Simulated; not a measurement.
# States layer by layer in 2H-MoSTe monolayer

The density of states of 2H-MoSTe monolayer, projected onto the atoms of each layer (PBE-D3(BJ), 36 × 36 k-points in the plane). Symbols along the top name the layers, the dashed line is the valence edge. The brightest or darkest 1 % of values share one colour.

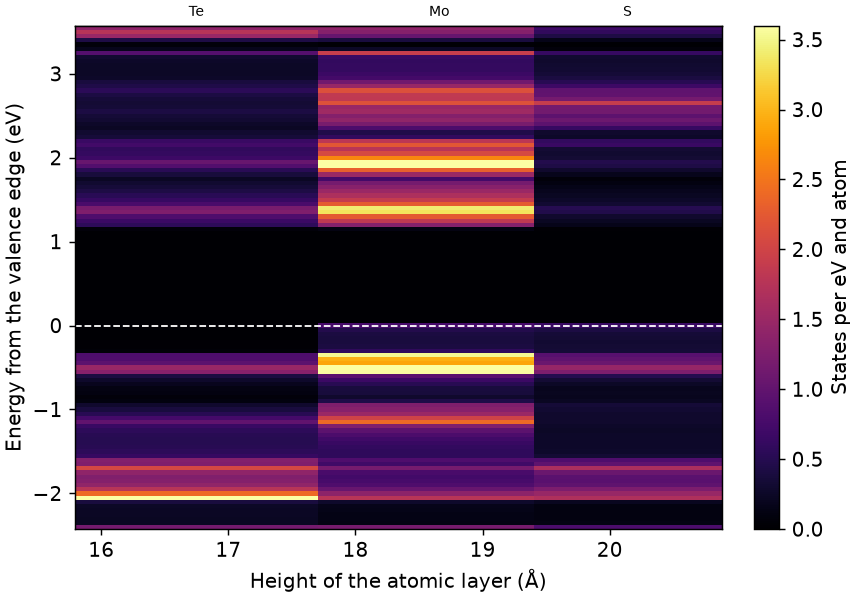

On this mesh of k-points the gap is 1.15 eV, and no layer has states in it. In the top 1 eV of the valence band the Mo layer at 18.7 Å has the most states per atom (1.19 per eV), in the lowest 1 eV of the conduction band the Mo layer at 18.7 Å (2.07). Spin–orbit coupling is left out. The sheet is a model: the run doesn't tell whether it can be made.

Unless a measurement is named, the values are calculated.

The run (SCF, bands and DOS, PBE-D3(BJ), TeMoS, 3 atoms, k-mesh 36×36×1, cutoff 420 eV) took 74 s on 4 threads of Arm Neoverse N1, shared host.
